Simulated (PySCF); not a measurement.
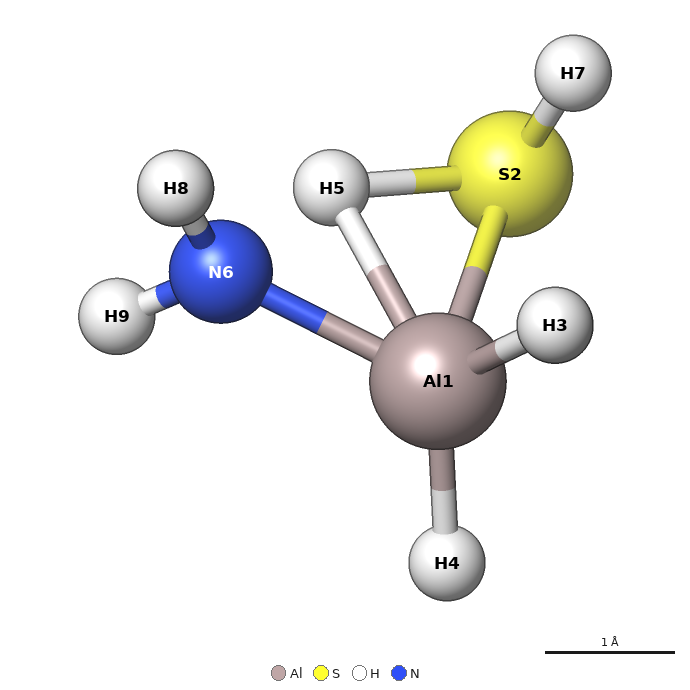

Source: calculation with PySCF.

Atoms carry their numbers in the input. Geometry: start.

What are the angles S2–Al1–H3, S2–Al1–H4, S2–Al1–H5, S2–Al1–N6, H3–Al1–N6, H4–Al1–N6, H5–Al1–N6, Al1–S2–H5, Al1–S2–H7, Al1–H5–S2, Al1–N6–H8, Al1–N6–H9?

| angle | degrees |
| --- | --- |
| S2–Al1–H3 | 102.7 |
| S2–Al1–H4 | 108.2 |
| S2–Al1–H5 | 40.8 |
| S2–Al1–N6 | 84.4 |
| H3–Al1–N6 | 113.7 |
| H4–Al1–N6 | 116.8 |
| H5–Al1–N6 | 43.6 |
| Al1–S2–H5 | 53.7 |
| Al1–S2–H7 | 87.7 |
| Al1–H5–S2 | 85.5 |
| Al1–N6–H8 | 126.3 |
| Al1–N6–H9 | 124.0 |

The PBE0-D4/def2-SVP run behind this (9 atoms in its input) took 58 s on 4 threads of Arm Neoverse V1. The host was shared with other jobs.
